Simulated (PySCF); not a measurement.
## Electronic structure of C5H6FNSi in real space

The calculation's input:

```
{"job": {"kind": "uv", "xc": "B3LYP", "basis": "def2-SVPD", "nstates": 8, "ntriplets": 3}, "charge": 0, "multiplicity": 1}
C      3.116257    -0.482311     0.181572
C      1.723146    -0.113201     0.191619
C      0.557980     0.201658     0.192618
Si    -1.226611     0.638412     0.219632
C     -1.483181     2.007815    -1.032261
N     -1.637152     2.851753    -1.790782
C     -2.278494    -0.819978    -0.461445
F     -2.230425    -1.893149     0.406245
H      3.343885    -1.047425    -0.721888
H      3.738610     0.411847     0.207050
H      3.341766    -1.098712     1.051407
H     -1.716344     1.086760     1.524187
H     -3.335506    -0.558503    -0.568980
H     -1.914608    -1.185438    -1.426119
```

Run with:

```sh
OMP_NUM_THREADS=1 python probes_run.py task.json out
```

Geometry: GFN2-xTB.

All numbers below come from B3LYP/def2-SVPD, SCF density, gas phase (PySCF).

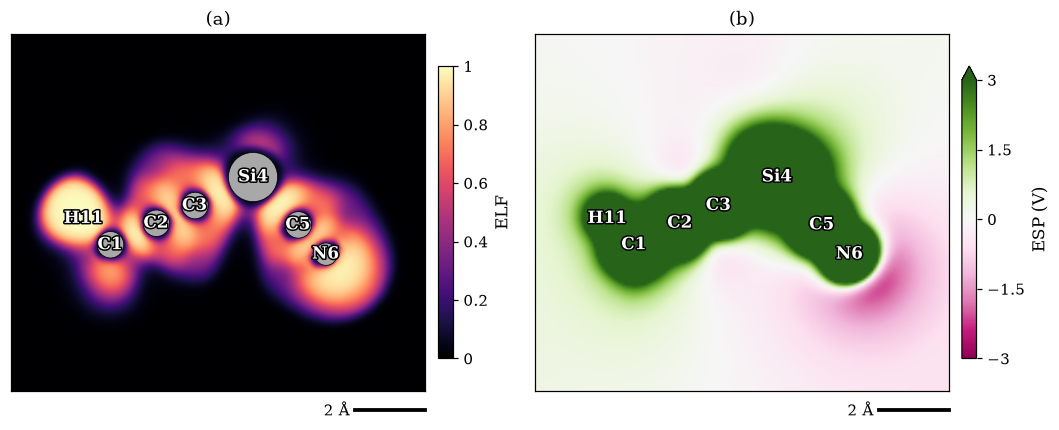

Figure 1. (a) electron localisation function; (b) electrostatic potential on the plane of atoms C3, Si4 and C5. Grey discs cover the atomic cores in the ELF map.

**Describe what can be read from this map.**

Atoms in the plane: C, Si, N and H.
C–N (1.15 Å): the ELF peaks at about 0.85 between the atoms; a multiple bond.
C–C (1.21 Å): the ELF peaks at about 0.90 between the atoms (a short, multiple covalent bond).
C–Si (1.84 Å): the ELF peaks at about 0.95 between the atoms: localised, covalent bonding.
C–H (1.09 Å): the ELF climbs to about 1 towards the hydrogen, as it does in any bond to H; an ordinary covalent bond to hydrogen.
The ELF also peaks beside N6, away from the bonds: lone-pair regions.
In this plane, outside the dense part of the molecule, the potential is most negative (−2.1 V) near N6.

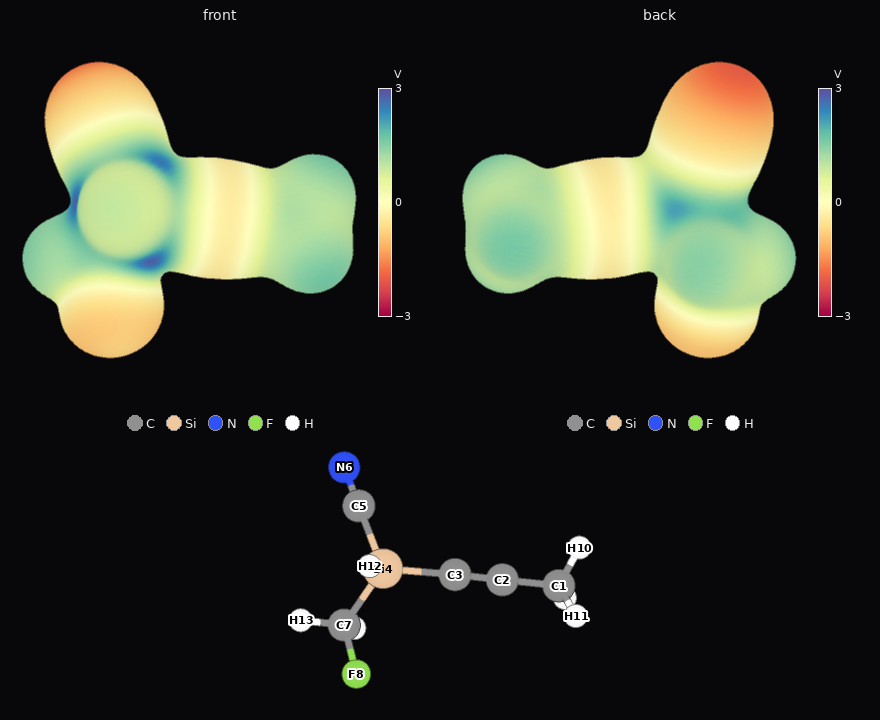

Figure 2. The electrostatic potential painted on the density surface at 0.004 e/bohr³, seen from the front and from behind; red is negative and blue positive. The bare structure is drawn below in the same view.

**Which sites attract a positive test charge, and which a negative one?**

A positive charge is drawn to the negative regions and a negative charge to the positive ones. The most negative region (about −1.9 V) lies over N6, the most positive (about +2.5 V) over Si4. N6 is a likely acceptor of a hydrogen bond.

**What dipole moment does the calculation give?**

Its dipole moment is 3.37 D.

Time and hardware: the TDDFT B3LYP/def2-SVPD run behind this (14 atoms in its input) took 77 s (wall time) on one thread of Arm Neoverse N1, with a peak memory of 0.85 GiB. The host was shared with other jobs.
